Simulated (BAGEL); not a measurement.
# Al2H6O2 (SMILES [OH+]1[AlH2-][OH+][AlH2-]1) at HF/3-21G (density fitting with qzvpp-jkfit)

What is the energy change on altering one bond length of Al2H6O2 at HF/3-21G (density fitting with qzvpp-jkfit)? 

The results are computed with BAGEL 1.2.2.

1 further run of the same task is left out (set aside as unsound or not needed).

### Step 1. Starting point

Al2H6O2 has 10 atoms, charge 0, and is taken as a singlet. As SMILES, `[OH+]1[AlH2-][OH+][AlH2-]1`. The shape comes from GFN2-xTB, which is rough for such elements, and wasn't checked as a minimum.

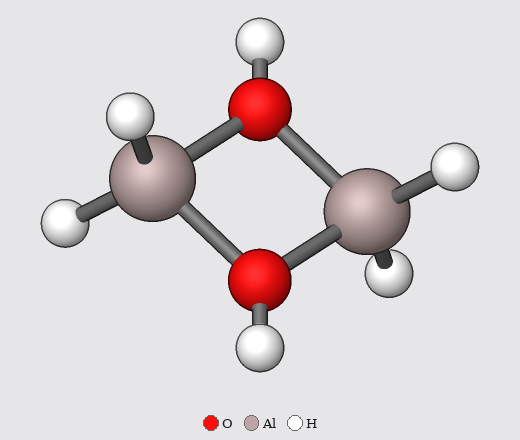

The structure, seen from a chosen angle (oxygen red, aluminium light grey, hydrogen white).

### Step 2. A single-point energy at HF/3-21G (density fitting with qzvpp-jkfit)

input.json

```json
{ "bagel": [

{
  "title": "molecule",
  "basis": "3-21g",
  "df_basis": "qzvpp-jkfit",
  "angstrom": "true",
  "geometry": [
    { "atom": "O", "xyz": [      -1.076710,       0.440900,      -0.351400 ] },
    { "atom": "Al", "xyz": [      -0.608230,      -0.650350,       1.051430 ] },
    { "atom": "O", "xyz": [       1.076820,      -0.438400,       0.352780 ] },
    { "atom": "Al", "xyz": [       0.607800,       0.649950,      -1.052130 ] },
    { "atom": "H", "xyz": [      -1.925330,       0.785010,      -0.627960 ] },
    { "atom": "H", "xyz": [      -1.112080,      -2.080860,       0.795970 ] },
    { "atom": "H", "xyz": [      -0.728470,       0.113980,       2.380490 ] },
    { "atom": "H", "xyz": [       1.926010,      -0.781210,       0.629740 ] },
    { "atom": "H", "xyz": [       1.113600,       2.080480,      -0.800860 ] },
    { "atom": "H", "xyz": [       0.726610,      -0.119490,      -2.378070 ] }
  ]
},

{ "title": "hf" },

{ "title": "print", "file": "orbitals.molden", "orbitals": "true" }

]}
```

The run is started by

```sh
$ BAGEL_NUM_THREADS=1 BAGEL input.json > input.out
```

Output:

```text
* using 1 threads per process

  ===============================================================
  ===============================================================

  *** Geometry ***

  { "atom" : "O", "xyz" : [     -2.034687,      0.833180,     -0.664050 ] },
  { "atom" : "Al", "xyz" : [     -1.149388,     -1.228983,      1.986915 ] },
  { "atom" : "O", "xyz" : [      2.034895,     -0.828456,      0.666658 ] },
  { "atom" : "Al", "xyz" : [      1.148576,      1.228227,     -1.988238 ] },
  { "atom" : "H", "xyz" : [     -3.638346,      1.483454,     -1.186672 ] },
  { "atom" : "H", "xyz" : [     -2.101527,     -3.932256,      1.504165 ] },
  { "atom" : "H", "xyz" : [     -1.376609,      0.215391,      4.498474 ] },
  { "atom" : "H", "xyz" : [      3.639631,     -1.476273,      1.190036 ] },
  { "atom" : "H", "xyz" : [      2.104399,      3.931537,     -1.513406 ] },
  { "atom" : "H", "xyz" : [      1.373094,     -0.225803,     -4.493901 ] },

  Number of auxiliary basis functions:      518

  Since a DF basis is specified, we compute 2- and 3-index integrals:
    o Being stored without compression. Storage requirement is 0.013 GB

  Number of basis functions:       56
  Number of electrons      :       48

    * METHOD: MOLECULE                             0.18

  *** RHF ***

  === Nuclear Repulsion ===
   228.0237051127

      * DIIS with orbital gradients will be used.

  === RHF iteration (3-21g) ===
      0       -633.56607648          0.02977304           0.05
      1       -633.70293830          0.01713397           0.04
      2       -633.75717995          0.00140085           0.04
      3       -633.75798157          0.00015359           0.05
      4       -633.75799199          0.00002146           0.04
      5       -633.75799224          0.00000361           0.04
      6       -633.75799225          0.00000053           0.04
      7       -633.75799225          0.00000010           0.04
      8       -633.75799225          0.00000004           0.04
      9       -633.75799225          0.00000001           0.04
    * SCF iteration converged.

    * Permanent dipole moment:
           (    0.000365,    -0.003354,     0.000398) a.u.

    * METHOD: HF                                   0.55

    * METHOD: PRINT                                0.01

  ===============================================================
```

Run time: 0.86 s. Hardware: 1 thread of Arm Neoverse V2, shared host; peak memory 0.094 GiB.

### Step 3. The distorted shape, same level

calc.json

```json
{ "bagel" : [

{
  "title" : "molecule",
  "basis" : "3-21g",
  "df_basis" : "qzvpp-jkfit",
  "angstrom" : true,
  "geometry" : [
    { "atom" : "O", "xyz" : [      -0.949392,       0.389273,      -0.309908 ] },
    { "atom" : "Al", "xyz" : [      -0.480912,      -0.701977,       1.092922 ] },
    { "atom" : "O", "xyz" : [       1.204138,      -0.490027,       0.394272 ] },
    { "atom" : "Al", "xyz" : [       0.735118,       0.598323,      -1.010638 ] },
    { "atom" : "H", "xyz" : [      -1.925330,       0.785010,      -0.627960 ] },
    { "atom" : "H", "xyz" : [      -0.984762,      -2.132487,       0.837462 ] },
    { "atom" : "H", "xyz" : [      -0.601152,       0.062353,       2.421982 ] },
    { "atom" : "H", "xyz" : [       2.053328,      -0.832837,       0.671232 ] },
    { "atom" : "H", "xyz" : [       1.240918,       2.028853,      -0.759368 ] },
    { "atom" : "H", "xyz" : [       0.853928,      -0.171117,      -2.336578 ] }
  ]
},

{
  "title" : "hf"
},

{
  "title" : "print",
  "file" : "orbitals.molden",
  "orbitals" : true
}

]}
```

The run is started by

```sh
$ BAGEL_NUM_THREADS=1 BAGEL calc.json > calc.out
```

Output:

```text
* using 1 threads per process

  ===============================================================
  ===============================================================

  *** Geometry ***

  { "atom" : "O", "xyz" : [     -1.794091,      0.735619,     -0.585641 ] },
  { "atom" : "Al", "xyz" : [     -0.908792,     -1.326544,      2.065323 ] },
  { "atom" : "O", "xyz" : [      2.275491,     -0.926017,      0.745066 ] },
  { "atom" : "Al", "xyz" : [      1.389172,      1.130667,     -1.909829 ] },
  { "atom" : "H", "xyz" : [     -3.638346,      1.483454,     -1.186672 ] },
  { "atom" : "H", "xyz" : [     -1.860930,     -4.029816,      1.582574 ] },
  { "atom" : "H", "xyz" : [     -1.136013,      0.117830,      4.576883 ] },
  { "atom" : "H", "xyz" : [      3.880228,     -1.573834,      1.268445 ] },
  { "atom" : "H", "xyz" : [      2.344995,      3.833977,     -1.434998 ] },
  { "atom" : "H", "xyz" : [      1.613690,     -0.323364,     -4.415492 ] },

  Number of auxiliary basis functions:      518

  Since a DF basis is specified, we compute 2- and 3-index integrals:
    o Being stored without compression. Storage requirement is 0.013 GB

  Number of basis functions:       56
  Number of electrons      :       48

    * METHOD: MOLECULE                             0.18

  *** RHF ***

  === Nuclear Repulsion ===
   227.1307833953

      * DIIS with orbital gradients will be used.

  === RHF iteration (3-21g) ===
      0       -633.54173684          0.03036238           0.04
      1       -633.67936877          0.01812775           0.04
      2       -633.74098166          0.00154812           0.04
      3       -633.74191260          0.00030219           0.04
      4       -633.74193673          0.00010945           0.04
      5       -633.74194056          0.00001561           0.04
      6       -633.74194071          0.00000265           0.04
      7       -633.74194071          0.00000059           0.04
      8       -633.74194071          0.00000014           0.04
      9       -633.74194071          0.00000004           0.04
     10       -633.74194071          0.00000001           0.05
     11       -633.74194071          0.00000000           0.05
    * SCF iteration converged.

    * Permanent dipole moment:
           (    0.080837,    -0.036030,     0.026631) a.u.

    * METHOD: HF                                   0.63

    * METHOD: PRINT                                0.01

  ===============================================================
```

It took 0.95 s on 1 thread of Arm Neoverse V2, shared host; peak memory 0.094 GiB.

### Step 4. Outcome

Level: HF/3-21G (density fitting with qzvpp-jkfit).

| quantity | value |
| --- | --- |
| first shape: total energy | -633.75799 Eh |
| first shape: dipole moment | 0.01 D |
| first shape: HOMO energy | -10.75 eV |
| first shape: LUMO energy | 2.88 eV |
| first shape: HOMO–LUMO gap | 13.63 eV |
| distorted shape: total energy | -633.74194 Eh |
| distorted shape: dipole moment | 0.23 D |
| distorted shape: HOMO energy | -10.70 eV |
| distorted shape: LUMO energy | 2.95 eV |
| distorted shape: HOMO–LUMO gap | 13.65 eV |
| energy change with the O1–H5 bond stretched from 0.957 to 1.100 Å | 0.437 eV |

In words: With the O1–H5 bond stretched from 0.957 to 1.100 Å the energy rises by 0.44 eV (10.1 kcal/mol). The first shape isn't relaxed at this level, so the change isn't measured from a minimum.
